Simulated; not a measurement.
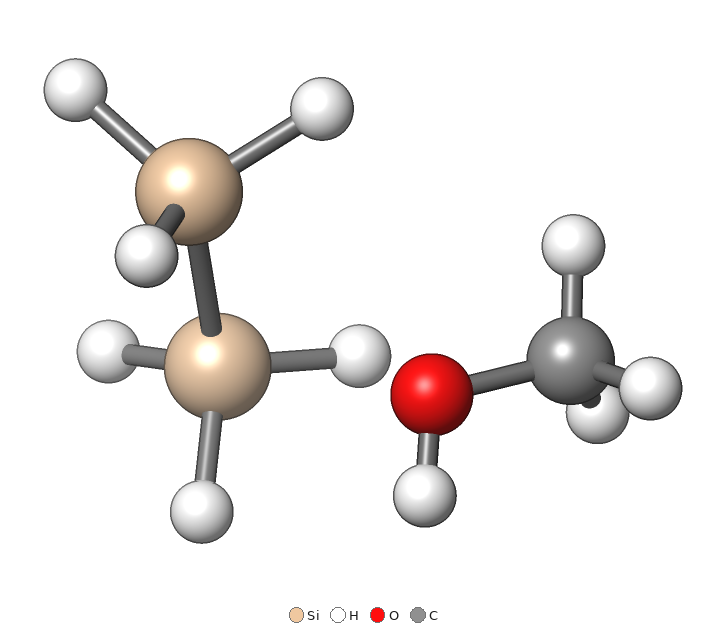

Computed geometry: PBE0-D4/def2-TZVP optimisation. Method: RKS PBE0-D4/def2-TZVP.

Computed properties:

The species is CH₁₀OSi₂.
- dipole moment: 2.40 D
- dispersion correction: −21.9 kJ/mol

Cost: the PBE0-D4/def2-TZVP run behind this (14 atoms in its input) took 1.8 min of wall time on 8 threads of Arm Neoverse V1. The host was shared with other jobs. The program was a development build.
